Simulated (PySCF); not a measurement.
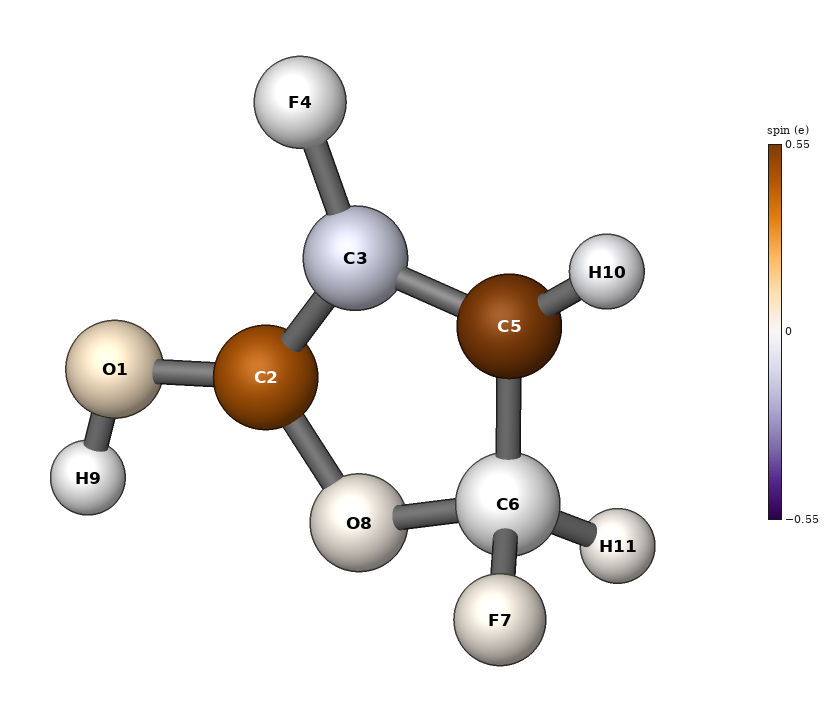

Atoms are coloured by their Mulliken spin populations. The species is neutral and a spin doublet. The computed structure is the end point of a GFN2-xTB optimisation. No frequency run is at hand to confirm it as a minimum. Method: UKS B3LYP, pcH-1 on C F H O, non-relativistic (PySCF 2.14.0).

Give the Mulliken spin populations atom by atom.

```tsv
atom	value (e)
O1	0.08
C2	0.45
C3	−0.12
F4	0.00
C5	0.55
C6	−0.01
F7	0.03
O8	0.03
H9	0.00
H10	−0.02
H11	0.02
```

Mulliken values depend strongly on the basis set.

The PySCF run behind this (11 atoms in its input) took 29 s (wall time) on one thread of Intel Xeon 6975P-C, with a peak memory of 0.89 GiB. The host was shared with other jobs.
